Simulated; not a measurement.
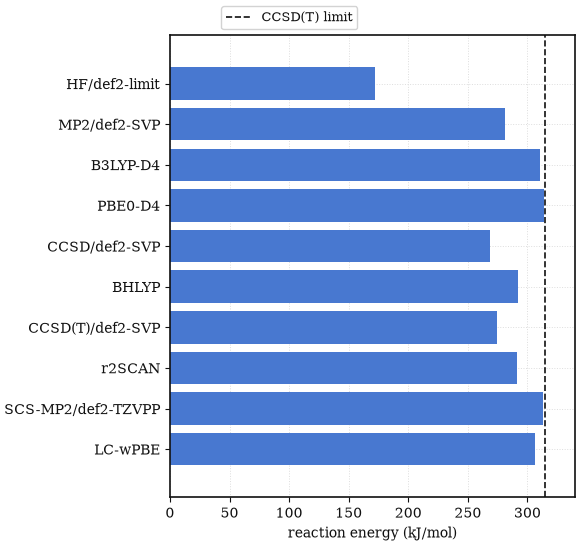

Electronic reaction energy of CH₄BCl (BCCl) → BH₂Cl (BCl) + CH₂ ([CH2]) [triplet] (SMILES in brackets) at several levels (functionals in def2-TZVPP unless a basis is named), isolated molecules at PBE0-D4 triple-zeta geometries, minima by their frequencies, no zero-point or thermal terms. The line is frozen-core CCSD(T) at the basis limit (MP2 extrapolated from triple and quadruple zeta, plus CCSD(T) less MP2 in a smaller set). No dispersion term is added to BHLYP, r2SCAN and LC-wPBE. The distance of MP2/def2-SVP, CCSD/def2-SVP, CCSD(T)/def2-SVP and SCS-MP2/def2-TZVPP to the limit includes basis error. The limit lies 14.5 kJ/mol from CCSD(T)/def2-TZVPP, so the line itself is uncertain by a part of that.

### Which level comes closest to the line (CCSD(T) limit), and which misses most?

Closest PBE0-D4 (314.0 kJ/mol), against 314.5 kJ/mol; farthest HF/def2-limit (172.0 kJ/mol).

### What range do the values span, the line included?

From 172.0 kJ/mol (HF/def2-limit) to 314.5 kJ/mol (CCSD(T) limit).

Note: other spin states of the triplet species weren't compared here.
